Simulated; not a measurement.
## Single-point calculation of W$_{3}$Si

System: W$_{3}$Si (P6₃/mmc, 8 atoms in the cell).
Method: DFT, PBE, plane waves, PAW, spin-polarised.

The structure was made by swapping elements on the sites of another compound; it need not be a known phase. Some settings of this run were made unusual or wrong on purpose. Figures and captions count atoms from 1; the log counts them from 0 in places.

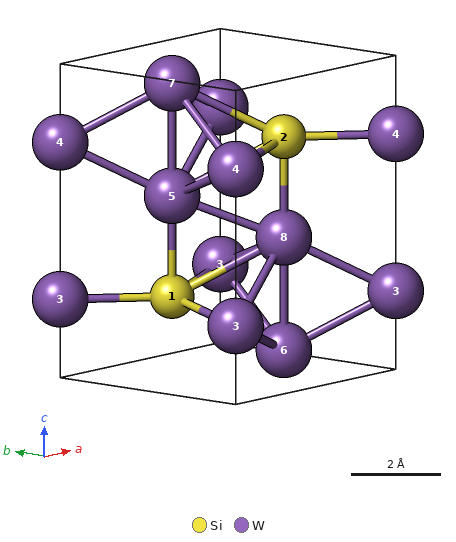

Figure 1. The input geometry (ball-and-stick view of the cell of the calculation, seen at an oblique angle; atoms are numbered from 1 in the order of the input). Near neighbours in the crystal (not all of them lie inside the picture): Si has 11 W at 2.41 to 2.87 Å; W has 3 Si at 2.54 Å and 6 W at 2.87 Å; W has 4 Si at 2.41 to 2.87 Å and 7 W at 2.69 to 2.87 Å.

Input:
```yaml
crystal:
  lattice:
    - [4.4015560099, 0.0, 0.0]
    - [-2.200778005, 3.8118593208, 0.0]
    - [0.0, 0.0, 7.5036661105]
  atoms:
    - { symbol: Si, position: [0.3333333333, 0.6666666667, 0.25] }
    - { symbol: Si, position: [0.6666666667, 0.3333333333, 0.75] }
    - { symbol: W, position: [0.0, 0.0, 0.25] }
    - { symbol: W, position: [0.0, 0.0, 0.75] }
    - { symbol: W, position: [0.3333333333, 0.6666666667, 0.5709138652] }
    - { symbol: W, position: [0.6666666667, 0.3333333333, 0.0709138652] }
    - { symbol: W, position: [0.3333333333, 0.6666666667, 0.9290861348] }
    - { symbol: W, position: [0.6666666667, 0.3333333333, 0.4290861348] }
basis:
  ecutwfc: 420
kpoints:
  mp_grid: { grid: [12, 12, 6] }
hamiltonian:
  xc: pbe
scf:
  occupations: { method: gaussian, width: 0.1 }
  max_iter: 75
output:
  forces: true
  eigenvalues: true
  stress: true
magnetization:
  spin_polarized: true
  initial_magnetization: 40
```

Launch command:
```bash
dft run input.yaml --threads 1 --pin off --max-ram 2560MiB --backend cpu --events-out ev --progress --plain --runs-dir out
```

Log:
```
Warning: where an SCF of this run starts from atoms to list the orders of its open shells, Si (sites 0, 1, from 0) starts with 2.00 μB on its 3p shell, in the place of the 5.00 μB that the deck gives it: its open shells can hold no more by Hund's first rule. To start from spheres of the given moment, type scf.initial_density.shell_occupations: []
Warning: where an SCF of this run starts from atoms to list the orders of its open shells, W (sites 2, 3, 4, 5, 6, 7, from 0) starts with 4.00 μB on its 5d shell, in the place of the 5.00 μB that the deck gives it: its open shells can hold no more by Hund's first rule. To start from spheres of the given moment, type scf.initial_density.shell_occupations: []
Engine: dft, x86_64-unknown-linux-gnu
Pseudopotentials: kind: paw
Pseudopotential: Si, paw, valence charge 4, recommended cutoff 420 eV (normal), Si.paw
Pseudopotential: W, paw, valence charge 14, recommended cutoff 420 eV (normal), W.paw
Functional definition: PBE
  parameter kappa = 0.804
  parameter beta = 0.06672455060314922
  exchange = pbe_x(kappa = kappa, mu = beta*pi^2/3)
  correlation = pbe_c(beta = beta)
Crystal: 8 atoms, lattice volume = 125.897 Å³
Basis set: ecut = 420 eV, 2491 PW (Γ), exchange–correlation on 60×60×108 points (8 copies of the dense FFT grid, shifted against one another)
Bands: 80, of which v1, the nominal top of the filled ones, is band 46 counted from 1 (45 counted from 0)
Symmetry: 24 space group operations
Space group: P63/mmc (ITA 194), of the structure as read, at distance tolerance 5.0e-5 Å
Magnetic group: BNS 194.263 (UNI 1493), of the structure as read, at distance tolerance 5.0e-5 Å
k-points: 76 of 864
Non-local potential: Si, projectors of the file, l = 0: 2, l = 1: 2, l = 2: 2
Non-local potential: W, projectors of the file, l = 0: 3, l = 1: 2, l = 2: 2, l = 3: 1
PAW form: soft (Blöchl's): semilocal exchange-correlation on the pseudo side does not see the compensation charge
PAW one-centre angular grid: Si, 110 points (default); XC on 64 Gauss nodes
PAW one-centre angular grid: W, 590 points (default); XC on 64 Gauss nodes
Initial density: superposition of atomic densities (chi_scale 0.1, normalization cell)
Starting moments: Σ|m| = 40 μB on 8 of 8 sites
Initial wavefunctions: pseudopotential atomic-orbital guess
Functional: x = pbe(κ = 0.804, μ = 0.2195149727645171), c = pbe(β = 0.06672455060314922)
iter 1 solved again at ethr=1.94e-3 eV; its pass at ethr=3.10e-3 eV (dr2=1.79e0 eV) is discarded
SCF iter   1: F=—  HF=-63469.554586 eV  |F-HF|=—  |Δ(HF+E_count)|=         —  Δρ=5.71e-2 (↑5.71e-2 ↓4.84e-2)  dr2=1.77e0  dr2_m=2.87e0  M=40.000 μB ∫|m|=40.000 μB  β_m=0.30  ethr=1.94e-3  ⟨swp⟩=1.8  Hψ=68967  notcnv=0
Mixer restart at iter 1: flushing history
preconditioner: auto → Kerker (q_TF=auto, 2.589 Å⁻¹)  [metal: Δε(μ)=0.011 eV  Ē_g=11.051 eV  σ=0.100 eV  W_gap=0.06  n_scr=36 (ndim 8)  ℏωp=22.0 eV  f_vac=0.000  D(μ)=1.85/eV (n_scr^D=2)]
spin=Collinear: Kerker preconditioning applied to the charge; magnetization (m = ρ↑ − ρ↓) channel mixes plain (no charge-response kernel on spin).
SCF iter   2: F=—  HF=-63575.344481 eV  |F-HF|=—  |Δ(HF+E_count)|=         —  Δρ=1.46e-1 (↑1.46e-1 ↓1.25e-1)  dr2=3.42e0  dr2_m=2.04e1  M=4.282 μB ∫|m|=4.284 μB  β_m=0.30  ethr=1.92e-3  ⟨swp⟩=2.0  Hψ=17219  notcnv=0
Mixer restart at iter 2: flushing history
SCF iter   3: F=—  HF=-63575.535480 eV  |F-HF|=—  |Δ(HF+E_count)|=   1.91e-1  Δρ=1.07e-1 (↑1.07e-1 ↓9.14e-2)  dr2=2.20e0  dr2_m=1.09e1  M=3.209 μB ∫|m|=3.210 μB  β_m=0.65  ethr=1.92e-3  ⟨swp⟩=2.0  Hψ=16857  notcnv=0  defer=1
SCF iter   4: F=—  HF=-63576.948910 eV  |F-HF|=—  |Δ(HF+E_count)|=    1.41e0  Δρ=5.34e-3 (↑5.34e-3 ↓4.02e-3)  dr2=8.53e-2  dr2_m=8.94e-3  M=0.157 μB ∫|m|=0.179 μB  β_m=0.82  ethr=1.92e-3  ⟨swp⟩=3.0  Hψ=24973  notcnv=0  defer=58
SCF iter   5: F=—  HF=-63576.979638 eV  |F-HF|=—  |Δ(HF+E_count)|=   3.07e-2  Δρ=1.90e-3 (↑1.68e-3 ↓1.90e-3)  dr2=2.34e-2  dr2_m=7.29e-4  M=0.053 μB ∫|m|=0.062 μB  β_m=0.91  ethr=9.27e-5  ⟨swp⟩=1.6  Hψ=17929  notcnv=0  defer=67
SCF iter   6: F=—  HF=-63576.979499 eV  |F-HF|=—  |Δ(HF+E_count)|=   1.39e-4  Δρ=4.42e-4 (↑3.98e-4 ↓4.42e-4)  dr2=9.51e-4  dr2_m=3.42e-5  M=0.010 μB ∫|m|=0.013 μB  β_m=0.96  ethr=2.55e-5  ⟨swp⟩=2.0  Hψ=14251  notcnv=0  defer=1229
SCF iter   7: F=—  HF=-63576.980924 eV  |F-HF|=—  |Δ(HF+E_count)|=   1.42e-3  Δρ=3.19e-4 (↑3.19e-4 ↓2.87e-4)  dr2=1.20e-3  dr2_m=2.14e-6  M=0.002 μB ∫|m|=0.003 μB  β_m=0.96  ethr=1.03e-6  ⟨swp⟩=2.4  Hψ=17130  notcnv=0  defer=1424
SCF iter   8: F=—  HF=-63576.981003 eV  |F-HF|=—  |Δ(HF+E_count)|=   7.95e-5  Δρ=8.96e-5 (↑8.96e-5 ↓8.15e-5)  dr2=7.65e-5  dr2_m=5.15e-7  M=0.000 μB ∫|m|=0.001 μB  β_m=0.98  ethr=1.03e-6  ⟨swp⟩=1.9  Hψ=13596  notcnv=0  defer=1071
SCF iter   9: F=—  HF=-63576.981033 eV  |F-HF|=—  |Δ(HF+E_count)|=   2.97e-5  Δρ=5.34e-5 (↑5.34e-5 ↓5.10e-5)  dr2=3.22e-5  dr2_m=2.35e-8  M=-0.000 μB ∫|m|=0.000 μB  β_m=0.99  ethr=8.32e-8  ⟨swp⟩=2.0  Hψ=14500  notcnv=0  defer=969
SCF iter  10: F=—  HF=-63576.981037 eV  |F-HF|=—  |Δ(HF+E_count)|=   4.01e-6  Δρ=1.61e-5 (↑1.61e-5 ↓1.58e-5)  dr2=3.04e-6  dr2_m=4.77e-9  M=-0.000 μB ∫|m|=0.000 μB  β_m=0.99  ethr=3.50e-8  ⟨swp⟩=1.5  Hψ=12254  notcnv=0  defer=1018
SCF iter  11: F=—  HF=-63576.981037 eV  |F-HF|=—  |Δ(HF+E_count)|=   2.10e-7  Δρ=2.99e-6 (↑2.77e-6 ↓2.99e-6)  dr2=8.51e-8  dr2_m=1.05e-9  M=-0.000 μB ∫|m|=0.000 μB  β_m=1.00  ethr=3.30e-9  ⟨swp⟩=1.8  Hψ=12504  notcnv=0  defer=1054
SCF iter  12: F=—  HF=-63576.981037 eV  |F-HF|=—  |Δ(HF+E_count)|=   1.04e-8  Δρ=6.49e-7 (↑6.49e-7 ↓6.48e-7)  dr2=4.37e-9  dr2_m=1.28e-11  M=-0.000 μB ∫|m|=0.000 μB  β_m=1.00  ethr=9.25e-11  ⟨swp⟩=2.0  Hψ=14838  notcnv=0  defer=1059
SCF iter  13: F=-63576.981037 eV  HF=-63576.981037 eV  |F-HF|=5.89e-10  |Δ(HF+E_count)|=  4.87e-10  Δρ=2.73e-7 (↑2.73e-7 ↓2.49e-7)  dr2=7.01e-10  dr2_m=1.44e-12  M=-0.000 μB ∫|m|=0.000 μB  ethr=4.75e-12  ⟨swp⟩=6.8  Hψ=46005  notcnv=0
SCF 1 converged in 13 iterations: F = -63576.981037 eV  dr2 = 7.01e-10
  greatest PAW one-centre occupation: 1.000 electrons in one spin orbital (limit 2), on the W atom at site 7 (counted from 0), in its partial waves of l = 0
```

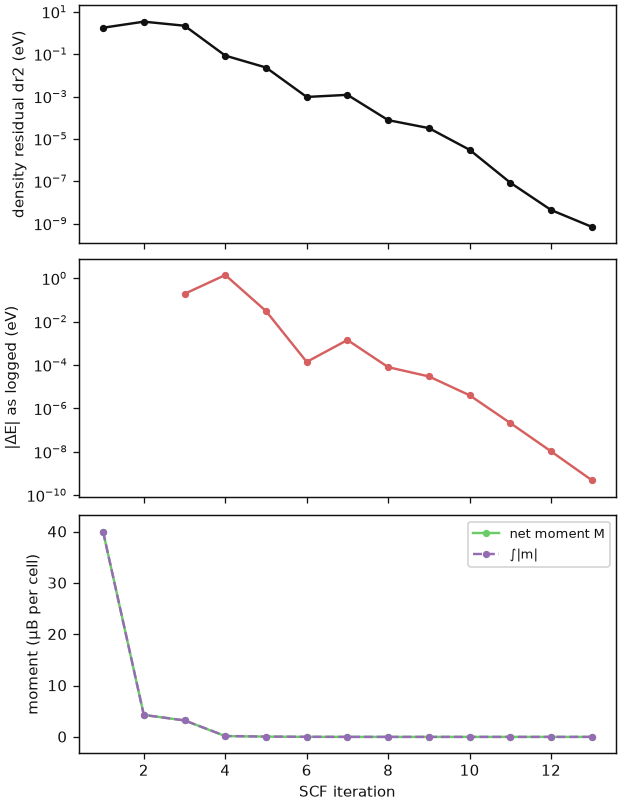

Figure 2. Convergence of the self-consistent field: density residual dr2, size of the energy change and magnetic moment against the SCF iteration. The residual falls almost steadily, with no more than small rises. The net moment goes from 40.0 to 0.0 μB per cell, and ∫|m| falls to zero.

```
WARN: the starting moments were not kept: the SCF closed with an absolute magnetisation of 4.0e-6 μB, where they sum to 40 μB in size (8 sites). That is at most 0.1 of that sum. Measured as dr2_m measures the in/out step, that magnetisation stands 7.5e-13 eV from none, at or under the dr2_threshold of 1.0e-7 eV: it is no larger than a step whose dr2_m would equal this threshold. The system may hold no moment; this SCF shows only that its start led to no more than that. To try another start: raise the starting moments (crystal.atoms[].spin, magnetization.per_species, magnetization.initial_magnetization, or on a non-collinear deck that types none of these the spinor_matrix: blocks that start its atoms; where the total moment is fixed, keep their sum and leave initial_magnetization as it is; typed ones take the place of any that the run laid by itself, positive ones on a crystal's lanthanoids without a Hubbard term where scf.initial_density.shell_occupations: [] is typed) or, if the notice of its spin-set hold's release reads "site moments contracting" or "site moments show no strong build", lengthen the hold (scf.mixing.spin_hold: { on: { confirm: 4 } }). Each may lead to a state that holds a moment. A second SCF, from the converged charge density, with the starting moments and any scf.initial_density.shell_occupations laid on it anew, would have followed, and was not run: the deck does not ask for one (magnetization.retry_lost_moments is false, the default). To let it run, set magnetization.retry_lost_moments: true and run the deck again, where that key's refused combinations let it; where memory then withholds it, that run's warning says so.
SCF converged after 13 iterations
Magnetization: -0.0000 μB (46.0000 up, 46.0000 down)
Absolute magnetization: 0.0000 μB (∫|ρ↑−ρ↓|, with the PAW one-centre terms)
Spin contamination: 0.0000 ħ² per cell (⟨S²⟩ above its minimum at these occupations)
Per-site moments (μB) at R_I (Å): [(-6.833777379301428e-8, 0.993312579059957), (-6.833777379678196e-8, 0.993312579059957), (-8.086625631363507e-7, 1.048261313213602), (-8.086625632109676e-7, 1.0482613132136023), (-1.3138638194303449e-7, 0.9933125790599573), (-1.3138638180412934e-7, 0.993312579059957), (-1.3138638184715028e-7, 0.993312579059957), (-1.313863819236549e-7, 0.9933125790599572)]
Free energy (F): -63576.981037 eV
Harris-Foulkes:  -63576.981037 eV  (|F-HF|=5.89e-10)
Internal energy: -63576.952685 eV  (E = F + TS)
E sigma→0 (E₀):  -63576.966861 eV
Entropy (-TS):   -0.028352 eV (-3.544 meV/atom)
Fermi energy:    19.684203 eV
--- Per-component energies (eV) ---
  E_band       = -645.019472
  E_kinetic    = 2790.920260
  E_local      = -4522.674623  (includes V_loc(G=0)·N_el)
  E_nonlocal   = 58.206388
  E_hartree    = 1657.201847
  E_xc         = -1713.599969
  E_vxc        = -1528.610920  (∫ρ·V_xc dr)
  E_paw        = -52402.288207  (= ΣΔE_a)
  E_vpaw       = -757.262764  (= ΣTr[D̂ρ^β])
  E_aug_tail   = -0.000366  (compensation charges beyond the density's cutoff)
  E_ewald      = -9444.718017
  E_smearing   = -0.028352  (= −TS)
  E_closure    = 0.000000  (closes the sum)
  Σ components = -63576.981037   (vs F -63576.981037, Δ=0.00e0)
--- Forces (eV/Å), atoms counted from 1 ---
  atom   1  Si    -0.00000000     0.00000000     0.00000000
  atom   2  Si     0.00000000    -0.00000000     0.00000000
  atom   3  W     -0.00000000     0.00000000     0.00000000
  atom   4  W      0.00000000    -0.00000000     0.00000000
  atom   5  W     -0.00000000     0.00000000    -0.00048255
  atom   6  W      0.00000000    -0.00000000    -0.00048255
  atom   7  W     -0.00000000     0.00000000     0.00048255
  atom   8  W      0.00000000    -0.00000000     0.00048255
  max |Σ_I F_I| component: 2.52e-17 eV/Å
--- Stress (GPa, compression-positive) ---
       -0.001524      -0.000000       0.000000
       -0.000000      -0.001524       0.000000
        0.000000       0.000000      -0.014675
  P = ⅓ Tr σ = -0.0059 GPa (-0.059 kbar)
--- Band table (eV; the first three rows and the last of 152) ---
  k-point 0 ↑: bands = ["-54.6343", "-54.6240", "-54.5381", "-54.5170", "-54.4648", "-54.4335", "-19.1350", "-19.1350", "-19.1333", "-19.0829", "-18.9827", "-18.9790", "-18.9711", "-18.9711", "-18.9679", "-18.9679", "-18.7480", "-18.7480", "-18.6061", "-18.5154", "-18.5126", "-18.5126", "-18.4587", "-18.4587", "7.8325", "9.6595", "12.8054", "13.3998", "13.3998", "14.8439", "14.8439", "15.1374", "15.4082", "15.4501", "15.5663", "15.5663", "16.2097", "16.2097", "16.3328", "16.3328", "17.6087", "17.6087", "19.4309", "19.6800", "19.6800", "19.7030", "20.6957", "20.6957", "20.8039", "21.2743", "21.2743", "21.3935", "21.4658", "21.4658", "22.3862", "22.3862", "23.8180", "23.9033", "23.9033", "24.0269", "24.7432", "24.7432", "25.9396", "25.9396", "26.6106", "26.8981", "26.8981", "26.9059", "27.2929", "27.2929", "27.9275", "28.2553", "28.2553", "29.8564", "30.1252", "31.6654", "31.6654", "33.1220", "33.8346", "34.4025"]
  k-point 1 ↑: bands = ["-54.6336", "-54.6246", "-54.5372", "-54.5193", "-54.4618", "-54.4352", "-19.1310", "-19.1297", "-19.1297", "-19.0885", "-19.0149", "-19.0149", "-18.9794", "-18.9776", "-18.9213", "-18.9213", "-18.7585", "-18.7585", "-18.6009", "-18.5221", "-18.5075", "-18.5075", "-18.4614", "-18.4614", "7.9283", "9.4968", "12.9021", "13.4623", "13.4623", "14.6523", "14.6523", "14.9403", "15.4027", "15.5896", "15.6734", "15.6734", "16.2885", "16.2885", "16.3117", "16.3117", "17.5022", "17.5022", "19.3259", "19.7945", "19.7945", "19.9150", "20.7073", "20.7073", "20.8879", "21.2766", "21.3665", "21.3665", "21.4968", "21.4968", "22.3246", "22.3246", "23.5536", "23.5536", "23.9419", "23.9644", "25.0331", "25.0331", "25.9416", "25.9416", "26.7840", "26.8731", "26.8731", "26.8931", "27.0798", "27.0798", "27.8380", "28.5756", "28.5756", "29.1750", "30.5999", "31.3225", "31.3225", "32.4680", "34.4174", "34.4174"]
  k-point 2 ↑: bands = ["-54.6316", "-54.6265", "-54.5344", "-54.5245", "-54.4548", "-54.4398", "-19.1244", "-19.1141", "-19.1141", "-19.1009", "-19.0553", "-19.0553", "-18.9744", "-18.9740", "-18.8727", "-18.8727", "-18.7867", "-18.7867", "-18.5860", "-18.5402", "-18.4953", "-18.4953", "-18.4692", "-18.4692", "8.2036", "9.0942", "13.2095", "13.6449", "13.6449", "14.2895", "14.2895", "14.3582", "15.5616", "15.7907", "15.8432", "15.8432", "16.1704", "16.1704", "16.5720", "16.5720", "17.2355", "17.2355", "19.3743", "20.0841", "20.0841", "20.3246", "20.6380", "20.6380", "20.7251", "20.8906", "21.5895", "21.5895", "21.6321", "21.6321", "22.2058", "22.2058", "22.9647", "22.9647", "24.2651", "24.4051", "25.4454", "25.4454", "25.9047", "25.9047", "26.4778", "26.8133", "26.8133", "26.8363", "26.8363", "27.0558", "27.8497", "27.8738", "29.1668", "29.1668", "30.5981", "30.5981", "31.7159", "32.4012", "34.2052", "34.4905"]
  k-point 75 ↓: bands = ["-54.6174", "-54.6174", "-54.5132", "-54.5132", "-54.4754", "-54.4754", "-19.2525", "-19.2525", "-19.1787", "-19.1787", "-19.1379", "-19.1379", "-18.8829", "-18.8829", "-18.8328", "-18.8328", "-18.6617", "-18.6617", "-18.6193", "-18.6193", "-18.4455", "-18.4455", "-18.4434", "-18.4434", "10.1886", "10.1886", "13.0454", "13.0454", "13.3047", "13.3047", "15.0626", "15.0626", "15.3988", "15.3988", "15.7071", "15.7071", "17.3847", "17.3847", "17.5015", "17.5015", "17.5384", "17.5384", "18.2851", "18.2851", "18.6663", "18.6663", "19.9033", "19.9033", "20.1495", "20.1495", "21.0480", "21.0480", "21.0482", "21.0482", "21.4233", "21.4233", "21.9336", "21.9336", "22.3123", "22.3123", "24.5274", "24.5274", "26.1281", "26.1281", "26.5593", "26.5593", "27.8704", "27.8704", "28.2325", "28.2325", "29.6079", "29.6079", "30.6790", "30.6790", "31.5802", "31.5802", "32.4240", "32.4240", "33.2989", "33.2989"]
```

What the run reported:

- outcome: converged
- space group (tolerance 0.01 Å): P6₃/mmc (194)
- electrons treated: 92
- free energy: −63576.9810 eV
- Fermi energy: 19.684 eV
- gap on the k-point mesh: none (metallic)
- net moment of the cell: 0.00 μB
- integrated absolute moment: 0.00 μB
- pressure: −0.01 GPa
- largest force (length of the vector): under 0.001 eV/Å
- hardware: 1 thread of Intel Xeon @ 2.50GHz (Skylake/Cascade Lake), 192 GiB of memory available, shared host
- wall time: 2.3 min
- peak memory: 1.2 GiB

Notes:

A setting was made wrong on purpose: an impossible spin (`magnetization`). The run converged; whether the setting changed the result can't be told without a sound run beside it. Warnings of the run: some starting moments were not kept.
